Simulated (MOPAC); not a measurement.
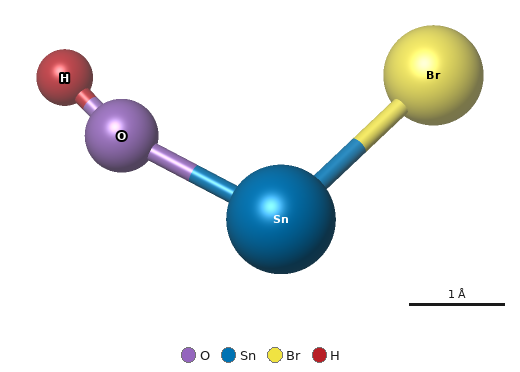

Figure 1. The structure (ball-and-stick view, seen at a tilt). Sticks mark near contacts. Bond lengths as drawn: Br–Sn 2.44 Å, H–O 0.93 Å and O–Sn 1.97 Å.

# Single-point calculation of SnHBrO (charge +1)

System: SnHBrO, charge +1, multiplicity 2.
Method: AM1, unrestricted (MOPAC 23.2.5).

The geometry was optimised with AM1.

Input (input.mop)
```
DISP CHARGE=1 UHF 1SCF AM1 AUX(PRECISION=9) THREADS=1
BrHOSn

O -0.687400 1 0.519542 1 -0.642361 1
Sn -0.291949 1 -0.590149 1 0.933994 1
Br 2.119785 1 -0.854213 1 0.723344 1
H -0.572524 1 1.016259 1 -1.421816 1
```

Command:
```bash
mopac input.mop
```

What the program printed
```
MOPAC v23.2.5
AM1 CALCULATION RESULTS

 *  AM1        - The AM1 Hamiltonian to be used
 *  UHF        - UNRESTRICTED HARTREE-FOCK CALCULATION
 *
 *
 *
 *                 CHARGE ON SYSTEM = +1
 *
 *
 *
 *  1SCF       - DO 1 SCF AND THEN STOP
 *  THREADS=1  - MULTI-THREADING NOT USED
 *  AUX        - OUTPUT AUXILIARY INFORMATION
 *  DISP       - PRINT DISPERSION AND HYDROGEN BOND ENERGIES
DISP CHARGE=1 UHF 1SCF AM1 AUX(PRECISION=9) THREADS=1
 BrHOSn

   ATOM   CHEMICAL          X               Y               Z
  NUMBER   SYMBOL      (ANGSTROMS)     (ANGSTROMS)     (ANGSTROMS)

     1       O         -0.68740000  *   0.51954200  *  -0.64236100  *
     2      Sn         -0.29194900  *  -0.59014900  *   0.93399400  *
     3      Br          2.11978500  *  -0.85421300  *   0.72334400  *
     4       H         -0.57252400  *   1.01625900  *  -1.42181600  *

          CARTESIAN COORDINATES

    NO.       ATOM           X           Y           Z

     1         O         -0.6874      0.5195     -0.6424
     2        Sn         -0.2919     -0.5901      0.9340
     3        Br          2.1198     -0.8542      0.7233
     4         H         -0.5725      1.0163     -1.4218

           Empirical Formula: H O Sn Br  =     4 atoms

      MOLECULAR POINT GROUP   :   Cs

          UHF CALCULATION, NO. OF ALPHA ELECTRONS =    9
                           NO. OF BETA  ELECTRONS =    8

 -------------------------------------------------------------------------------
 DISP CHARGE=1 UHF 1SCF AM1 AUX(PRECISION=9) THREADS=1
 BrHOSn

     1SCF WAS SPECIFIED, SO BFGS WAS NOT USED
     SCF FIELD WAS ACHIEVED

                              AM1 CALCULATION

          FINAL HEAT OF FORMATION =        141.55805 KCAL/MOL =     592.27887 KJ/MOL

          TOTAL ENERGY            =     -17200.31793 KCAL/MOL = ELECTRONIC ENERGY + CORE-CORE REPULSION
          ENERGY OF ATOMS         =      17341.87598 KCAL/MOL
                              SUM =        141.55805 KCAL/MOL
          DISPERSION ENERGY       =          0.00000 KCAL/MOL
                              SUM =        141.55805 KCAL/MOL = FINAL HEAT OF FORMATION

          TOTAL ENERGY            =       -745.87638 EV
          ELECTRONIC ENERGY       =      -1316.64863 EV
          CORE-CORE REPULSION     =        570.77225 EV
          COSMO AREA              =        116.21 SQUARE ANGSTROMS
          COSMO VOLUME            =        106.22 CUBIC ANGSTROMS

          IONIZATION POTENTIAL    =         13.879778 EV
          ALPHA SOMO LUMO (EV)    =        -14.040 -5.220
          BETA  SOMO LUMO (EV)    =        -13.880 -8.385
          NO. OF ALPHA ELECTRONS  =          9
          NO. OF BETA  ELECTRONS  =          8
          MOLECULAR WEIGHT        =        215.6013         POINT GROUP:  Cs

          MOLECULAR DIMENSIONS (Angstroms)

            Atom       Atom       Distance
            H     4   Br     3     3.91777
           Sn     2    H     4     1.77427
            H     4    O     1     0.00003

          SCF CALCULATIONS        =          1

          WALL-CLOCK TIME         =      0.008 SECONDS
          COMPUTATION TIME        =      0.008 SECONDS

   ATOM   CHEMICAL          X               Y               Z
  NUMBER   SYMBOL      (ANGSTROMS)     (ANGSTROMS)     (ANGSTROMS)

     1       O         -0.68740000  *   0.51954200  *  -0.64236100  *
     2      Sn         -0.29194900  *  -0.59014900  *   0.93399400  *
     3      Br          2.11978500  *  -0.85421300  *   0.72334400  *
     4       H         -0.57252400  *   1.01625900  *  -1.42181600  *

                             CARTESIAN COORDINATES

   1    O       -0.687400000     0.519542000    -0.642361000
   2   Sn       -0.291949000    -0.590149000     0.933994000
   3   Br        2.119785000    -0.854213000     0.723344000
   4    H       -0.572524000     1.016259000    -1.421816000

           Empirical Formula: H O Sn Br  =     4 atoms

      MOLECULAR POINT GROUP   :   Cs

          ALPHA EIGENVALUES
 -39.55425 -38.92069 -21.96201 -19.53074 -19.33049 -17.88017 -16.26709 -16.09154
 -14.03987  -5.21980  -4.79711  -3.48162   2.97548

           BETA EIGENVALUES
 -39.23213 -36.79926 -21.93117 -19.02323 -17.18942 -16.08071 -16.00759 -13.87978
  -8.38522  -5.10690  -4.51777  -3.47606   2.98382

              NET ATOMIC CHARGES AND DIPOLE CONTRIBUTIONS

  ATOM NO.   TYPE          CHARGE      No. of ELECS.   s-Pop       p-Pop
    1          O          -0.817454        6.8175     1.79909     5.01836
    2         Sn           1.343491        2.6565     1.94703     0.70948
    3         Br           0.194739        6.8053     1.96069     4.84457
    4          H           0.279224        0.7208     0.72078
 DIPOLE           X         Y         Z       TOTAL
 POINT-CHG.    -0.714    -2.411     3.823     4.575
 HYBRID        -0.894     1.922    -2.678     3.416
 SUM           -1.607    -0.489     1.144     2.033

          ATOMIC ORBITAL ELECTRON POPULATIONS

     Atom    s        px        py        pz
    1  O   1.79909   1.86564   1.68714   1.46558
    2 Sn   1.94703   0.27428   0.19565   0.23955
    3 Br   1.96069   1.86106   1.30314   1.68038
    4  H   0.72078

                    (SZ)    =    0.500000
                    (S**2)  =    0.753562

          ATOMIC ORBITAL SPIN POPULATIONS

    Atom   Total    s     px     py     pz
         Atomic
    1  O  0.0276  0.000 -0.002  0.020  0.009
    2 Sn -0.0272 -0.001 -0.014 -0.005 -0.007
    3 Br  1.0010  0.004  0.036  0.667  0.294
    4  H -0.0015 -0.001

 *                    *
 * JOB ENDED NORMALLY *
 *                    *

 TOTAL JOB TIME:             0.01 SECONDS

 == MOPAC DONE ==
```

Results in brief

```json
{"quantity": "outcome", "value": "converged"}
{"quantity": "total energy", "value": "−27.410451 hartree"}
{"quantity": "dispersion energy", "value": "0.000000 hartree"}
{"quantity": "heat of formation", "value": "141.56 kcal/mol"}
{"quantity": "basis functions", "value": "13"}
{"quantity": "⟨S²⟩", "value": "0.754"}
{"quantity": "hardware", "value": "1 thread of Arm Neoverse V1, 24 GiB of memory available, shared host"}
{"quantity": "peak memory", "value": "0.072 GiB"}
```

Remarks

MOPAC's energies along a path are heats of formation.
